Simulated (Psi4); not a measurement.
**C3H7NO (dimethylformamide) at TPSSh/6-31G(d) (spherical functions)**

What is the vertical ionisation energy of C3H7NO (dimethylformamide) at TPSSh/6-31G* (spherical functions)? 

The calculation is run with Psi4 1.11.

1 further run of the same task is left out (set aside as unsound or not needed).

### 1 The structure to begin with

C3H7NO has 12 atoms, charge 0, and is taken as a singlet. SMILES: `CN(C)C=O`. The shape is that of a PBE0-D4/def2-TZVP optimisation. This is one conformer, not always the lowest.

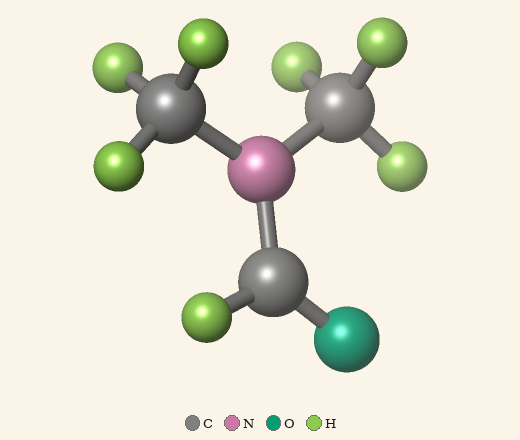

Viewed from a chosen angle; carbon grey, nitrogen pink, oxygen teal, hydrogen green.

### 2 Energy and forces at TPSSh/6-31G(d) (spherical functions)

Input file job.in:

```
memory 1.6 GB

molecule geom {
  0 1
  C     -1.241570    -0.325000     0.464820
  N      0.012870     0.145170    -0.061240
  C      1.140280    -0.742280    -0.008870
  C      0.110330     1.387660    -0.586990
  O     -0.789600     2.192680    -0.668500
  H     -1.979020     0.466830     0.346660
  H     -1.146260    -0.577460     1.525860
  H     -1.577290    -1.217370    -0.073320
  H      1.375440    -1.021620     1.023860
  H      2.013580    -0.250280    -0.439540
  H      0.947230    -1.660410    -0.574230
  H      1.134020     1.602090    -0.948530
  symmetry c1
  no_reorient
  no_com
}

set basis 6-31G*
set reference rks
set puream true
set e_convergence 1e-09
set d_convergence 1e-08
set scf_type pk
set dft_radial_points 99
set dft_spherical_points 590

energy_value, wavefunction = gradient("tpssh", return_wfn=True)
oeprop(wavefunction, "MAYER_INDICES", "MULLIKEN_CHARGES", "WIBERG_LOWDIN_INDICES", title="TPSSH")
```

On the command line:

```
$ psi4 job.in job.out -n 1
```

job.out:

```text
[...]
  Running in c1 symmetry.
[...]
  Nuclear repulsion =  182.588957340641286
[...]
  Multiplicity = 1
[...]
  Nalpha       = 20
  Nbeta        = 20
[...]
    Number of basis functions: 84
[...]
   @RKS iter   1:  -248.21757440226543   -2.10969e-01   9.41808e-03 DIIS/ADIIS
[...]
   @RKS iter  12:  -248.51879980723606   -1.27898e-12   5.44070e-09 DIIS
[...]
    Orbital Energies [Eh]
    ---------------------
    Doubly Occupied:
       1A    -19.029445     2A    -14.293648     3A    -10.204649
       4A    -10.161772     5A    -10.148353     6A     -1.005780
       7A     -0.920106     8A     -0.717405     9A     -0.683108
      10A     -0.552230    11A     -0.497857    12A     -0.463434
      13A     -0.447141    14A     -0.395595    15A     -0.394940
      16A     -0.380805    17A     -0.367836    18A     -0.354946
      19A     -0.228394    20A     -0.224849
[...]
  @RKS Final Energy:  -248.51879980723606
   => Energetics <=
    Nuclear Repulsion Energy =            182.5889573406412865
    One-Electron Energy =                -697.8850134224163639
    Two-Electron Energy =                 297.9673815263017786
    DFT Exchange-Correlation Energy =     -31.1901252517627334
    Empirical Dispersion Energy =           0.0000000000000000
    VV10 Nonlocal Energy =                  0.0000000000000000
    Total Energy =                       -248.5187998072360358
[...]
 Multipole Moments:
 ------------------------------------------------------------------------------------
     Multipole            Electronic (a.u.)      Nuclear  (a.u.)        Total (a.u.)
 ------------------------------------------------------------------------------------
 L = 1.  Multiply by 2.5417464519 to convert [e a0] to [Debye]
 Dipole X            :         10.8870526          -10.2135351            0.6735175
 Dipole Y            :        -34.9627067           33.6781132           -1.2845936
 Dipole Z            :         11.1103233          -10.7755207            0.3348026
 Magnitude           :                                                    1.4885897
[...]
  -Total Gradient:
     Atom            X                  Y                   Z
    ------   -----------------  -----------------  -----------------
       1        0.007472428211     0.002553771170    -0.003044478177
       2       -0.000794810188     0.005071334289    -0.001826254912
       3       -0.006151309588     0.005521757135    -0.000576403499
       4       -0.015746134350     0.000625847516     0.003983377673
       5        0.017669692745    -0.015747506602     0.001573736811
       6        0.000462577094    -0.001842448216     0.000614996038
       7       -0.000299160458     0.000566736509    -0.002046528741
       8        0.000530522726     0.001810500490     0.001042458509
       9       -0.000424660832     0.000578949688    -0.002036328916
      10       -0.001542312982    -0.001177826464     0.000886879879
      11        0.000423267128     0.001839837435     0.001081150799
      12       -0.001598329663     0.000191788216     0.000349870518
[...]
  Mulliken Charges: (a.u.)
   Center  Symbol    Alpha    Beta     Spin     Total
       1     C     3.17785  3.17785  0.00000 -0.35569
       2     N     3.67790  3.67790  0.00000 -0.35580
       3     C     3.17291  3.17291  0.00000 -0.34583
       4     C     2.83674  2.83674  0.00000  0.32652
       5     O     4.22632  4.22632  0.00000 -0.45265
       6     H     0.39284  0.39284  0.00000  0.21432
       7     H     0.41595  0.41595  0.00000  0.16809
       8     H     0.41594  0.41594  0.00000  0.16812
       9     H     0.41356  0.41356  0.00000  0.17287
      10     H     0.41091  0.41091  0.00000  0.17817
      11     H     0.41357  0.41357  0.00000  0.17287
[...]
```

Wall time 81 s (1 thread of Intel Xeon Platinum 8375C at 2.90GHz (Ice Lake), shared host); peak memory 1 GiB.

### 3 The doublet cation: a single-point energy at UTPSSh/6-31G(d) (spherical functions)

Input file c3h7no.json:

```json
{
  "schema_name": "qcschema_input",
  "schema_version": 1,
  "molecule": {
    "schema_name": "qcschema_molecule",
    "schema_version": 2,
    "symbols": ["C", "N", "C", "C", "O", "H", "H", "H", "H", "H", "H", "H"],
    "geometry": [-2.34622726, -0.61416099, 0.8783825, 0.02432078, 0.27433154, -0.11572683, 2.15481691, -1.40270591, -0.01676187, 0.20849348, 2.62229735, -1.10925034, -1.49212775, 4.14356468, -1.26328191, -3.7398058, 0.88218085, 0.65509246, -2.16611747, -1.09124125, 2.8834575, -2.98064612, -2.30049589, -0.13855472, 2.5992049, -1.930582, 1.93481499, 3.80511473, -0.47296065, -0.83061022, 1.79000528, -3.13772015, -1.08513743, 2.14298722, 3.02751133, -1.79246192],
    "molecular_charge": 1,
    "molecular_multiplicity": 2,
    "fix_symmetry": "c1"
  },
  "driver": "energy",
  "model": {
    "method": "tpssh",
    "basis": "6-31G*"
  },
  "keywords": {
    "reference": "uks",
    "puream": true,
    "e_convergence": 1e-09,
    "d_convergence": 1e-08,
    "scf_type": "pk",
    "dft_radial_points": 99,
    "dft_spherical_points": 590,
    "maxiter": 100
  }
}
```

On the command line:

```
$ psi4 --qcschema c3h7no.json -n 1 --memory 1600MB
```

stdout:

```text
[...]
  Running in c1 symmetry.
[...]
  Nuclear repulsion =  182.588957414006074
[...]
  Multiplicity = 2
[...]
  Nalpha       = 20
  Nbeta        = 19
[...]
    Number of basis functions: 84
[...]
   @UKS iter   1:  -248.00686773983432   -2.61865e-04   7.45831e-03 ADIIS/DIIS
[...]
   @UKS iter  17:  -248.19011919704752   -3.75167e-12   7.21568e-09 DIIS
[...]
   @S^2 Observed:                7.710196534E-01
[...]
    Orbital Energies [Eh]
    ---------------------
    Alpha Occupied:
       1A    -19.330477     2A    -14.626361     3A    -10.462986
       4A    -10.386482     5A    -10.375130     6A     -1.295442
       7A     -1.214867     8A     -0.960770     9A     -0.943243
      10A     -0.793786    11A     -0.749037    12A     -0.733689
      13A     -0.702094    14A     -0.642254    15A     -0.629190
      16A     -0.622266    17A     -0.621318    18A     -0.598876
      19A     -0.528189    20A     -0.498404
    Alpha Virtual:
      21A     -0.243987    22A     -0.111233    23A     -0.088742
      24A     -0.079049    25A     -0.062871    26A     -0.053523
[...]
  @UKS Final Energy:  -248.19011919704752
   => Energetics <=
    Nuclear Repulsion Energy =            182.5889574140060745
    One-Electron Energy =                -687.6850318752486828
    Two-Electron Energy =                 287.7718964852078329
    DFT Exchange-Correlation Energy =     -30.8659412210127471
    Empirical Dispersion Energy =           0.0000000000000000
    VV10 Nonlocal Energy =                  0.0000000000000000
    Total Energy =                       -248.1901191970475224
[...]
 Multipole Moments:
 ------------------------------------------------------------------------------------
     Multipole            Electronic (a.u.)      Nuclear  (a.u.)        Total (a.u.)
 ------------------------------------------------------------------------------------
 L = 1.  Multiply by 2.5417464519 to convert [e a0] to [Debye]
 Dipole X            :         -0.9954406            1.7552375            0.7597969
 Dipole Y            :          4.3591845           -5.9206614           -1.5614769
 Dipole Z            :         -1.4825888            1.9050921            0.4225033
 Magnitude           :                                                    1.7871795
[...]
```

The result, in JSON:

```text
{
 "driver": "energy",
 "model": {
  "method": "tpssh",
  "basis": "6-31G*"
 },
 "success": true,
 "return_result": -248.19011919704752,
 "properties": {
  "calcinfo_nbasis": 84,
  "calcinfo_nmo": 84,
  "calcinfo_nalpha": 20,
  "calcinfo_nbeta": 19,
  "calcinfo_natom": 12,
  "nuclear_repulsion_energy": 182.58895741400607,
  "return_energy": -248.19011919704752,
  "scf_one_electron_energy": -687.6850318752487,
  "scf_two_electron_energy": 287.77189648520783,
  "scf_xc_energy": -30.865941221012747,
  "scf_dipole_moment": [0.7597969361499022, -1.5614768900566292, 0.4225033228450714],
  "scf_total_energy": -248.19011919704752,
  "scf_iterations": 17
 }
}
```

It took 2.8 min on 1 thread of Intel Xeon Platinum 8375C at 2.90GHz (Ice Lake), shared host; peak memory 1 GiB.

### 4 Summary of results

Level: TPSSh/6-31G* (spherical functions).

```
                                          quantity          value
                      singlet C3H7NO: total energy  -248.51880 Eh
                     singlet C3H7NO: dipole moment         3.78 D
                       singlet C3H7NO: HOMO energy       -6.12 eV
                       singlet C3H7NO: LUMO energy        0.70 eV
                     singlet C3H7NO: HOMO–LUMO gap        6.82 eV
          singlet C3H7NO: largest force on an atom     1.220 eV/Å
                      doublet cation: total energy  -248.19012 Eh
doublet cation: HOMO energy (highest over α and β)      -13.32 eV
 doublet cation: LUMO energy (lowest over α and β)      -11.73 eV
                              doublet cation: ⟨S²⟩          0.771
vertical ionisation energy (to the doublet cation)       8.944 eV
```

**Reading.** The vertical ionisation energy comes to 8.94 eV (863 kJ/mol). The largest force (singlet C3H7NO) is 1.22 eV/Å: the shape isn't a stationary point for this species at this level. −ε(HOMO) before ionisation, 6.12 eV, is 2.83 eV below this ionisation energy.
